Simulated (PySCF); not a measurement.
Input file:

```
{"job": {"kind": "nmr", "xc": "PBE0", "basis": "pcSseg-1"}, "charge": -1, "multiplicity": 1}
Cl    -1.692455    -0.409853    -1.277794
Al     0.018772    -0.022061    -0.018833
Cl    -0.005364     2.040961     0.618293
Cl     1.832443    -0.396180    -1.127577
Cl    -0.061307    -1.317637     1.709430
```

Command:

```sh
OMP_NUM_THREADS=1 python probes_run.py task.json out
```

Geometry: PBE0-D3(BJ)/def2-SVP.

Computed with PBE0/pcSseg-1, SCF density, gas phase, non-relativistic (PySCF).

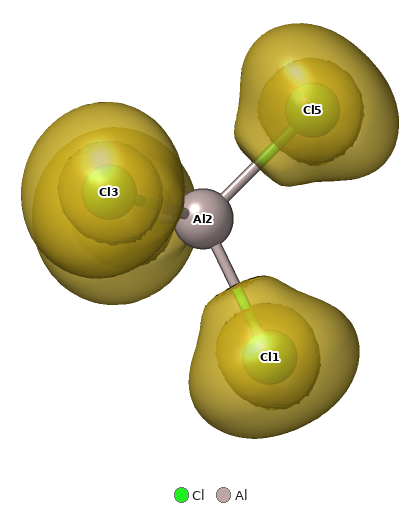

AlCl$_{4}$ (SMILES [Cl][Al-]([Cl])([Cl])[Cl]) (charge −1). Isosurface of the electron localisation function at 0.8 (yellow), seen across its widest extent. Core shells and regions of very low density are left out.

Q: Describe the localisation domains.

A: The surface consists of four regions on Cl in which the atom's valence shell and bonds are merged.

Values along some short contacts:
Al–Cl (2.16 Å): the ELF peaks at about 0.90 in the valence shell of Cl, 0.9 Å from its nucleus, and is about 0.85 at the midpoint.

The PBE0/pcSseg-1 NMR shielding run behind this (5 atoms in its input) needed 9.8 s (wall time) on one thread of Arm Neoverse V2, with a peak memory of 0.57 GiB. The host was shared, so the time is rough.
